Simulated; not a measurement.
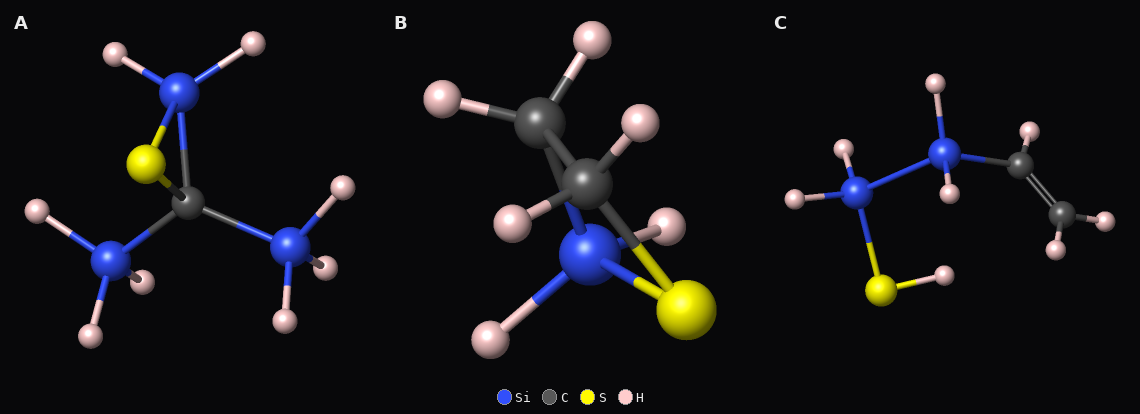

```sh
dft run in.yaml --threads 4 --pin off --events-out ev --progress --plain --max-ram 10444MiB
```

```yaml
crystal:
  periodic: [false, false, false]
  atoms:
    - {symbol: C, position_ang: [-1.225166, 1.485307, 1.090864]}
    - {symbol: C, position_ang: [-1.048641, 0.170467, 0.977070]}
    - {symbol: Si, position_ang: [0.628916, -0.632575, 0.873466]}
    - {symbol: Si, position_ang: [1.011919, -1.129971, -1.382847]}
    - {symbol: S, position_ang: [0.691337, 0.677557, -2.492245]}
    - {symbol: H, position_ang: [-0.385968, 2.169519, 1.180109]}
    - {symbol: H, position_ang: [-2.214027, 1.935300, 1.110025]}
    - {symbol: H, position_ang: [-1.932127, -0.461143, 0.893175]}
    - {symbol: H, position_ang: [0.678053, -1.864760, 1.709063]}
    - {symbol: H, position_ang: [1.663413, 0.329991, 1.338742]}
    - {symbol: H, position_ang: [0.119327, -2.227777, -1.850038]}
    - {symbol: H, position_ang: [2.415839, -1.526923, -1.666138]}
    - {symbol: H, position_ang: [-0.382477, 1.040210, -1.766348]}
basis:
  gaussian: {orbitals: def2-TZVPP}
hamiltonian: {xc: r2scan, dispersion: d4}
output: {forces: true, orbitals: {seedname: orbitals}}
```

**Which panel shows the molecule in this file?**

C. The file holds C2H8SSi2, `C=C[SiH2][SiH2]S`.

Run times: 3 timed runs behind this (inputs of 10 to 13 atoms) took 7.5 to 47 s of wall time each, on 2 to 4 threads of Arm Neoverse V1 or Arm Neoverse V2. The hosts were shared, and the program was a development build.
